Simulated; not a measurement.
# black arsenene monolayer: electron bands

Black arsenene monolayer, with a = 4.512 Å and b = 3.698 Å in the plane. These bands were calculated with the PBE functional (a plane-wave cutoff of 420 eV and 10 × 12 × 1 k-points). Zero is the top of the valence band.

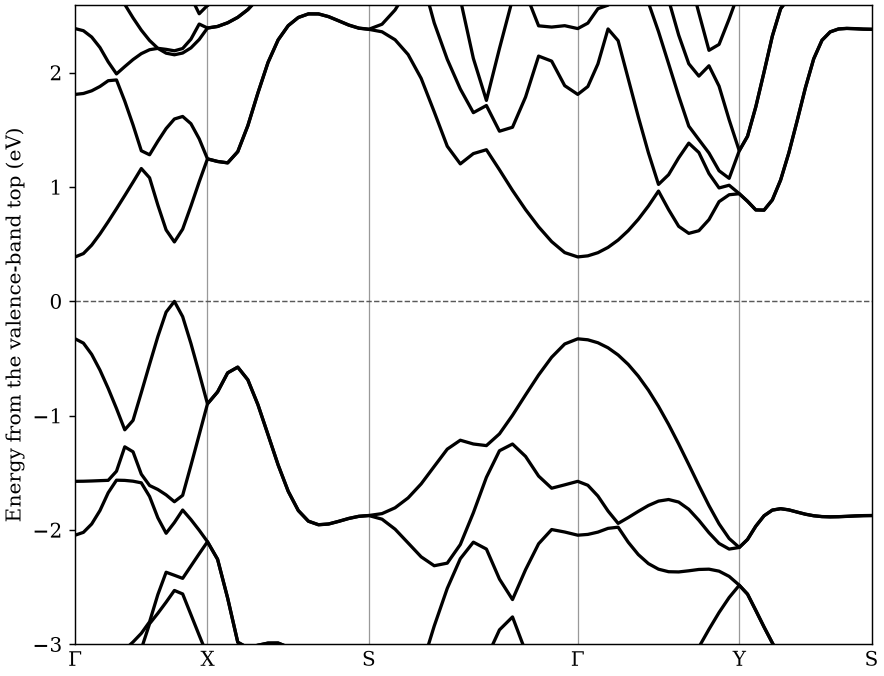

On the lines shown, the highest filled state is between X and Γ (about 25 % of the way from X), the lowest empty one at Γ. The gap between them is 0.39 eV and indirect; the smallest vertical gap is 0.52 eV, between X and Γ (about 25 % of the way from X). Gaps from PBE tend to fall short of measured ones, often by a third or more. The run leaves out spin–orbit coupling, which splits some of these bands by up to a few tenths of an eV.

| point | highest filled (eV) | lowest empty (eV) | difference (eV) |
| --- | --- | --- | --- |
| Γ | −0.33 | 0.39 | 0.72 |
| X | −0.90 | 1.25 | 2.14 |
| S | −1.87 | 2.38 | 4.25 |
| Y | −2.15 | 0.94 | 3.09 |

The run (SCF, bands and DOS, PBE-D3(BJ), As, 4 atoms, k-mesh 10×12×1, cutoff 420 eV) took 2 min on 2 threads of Arm Neoverse N1, shared host.
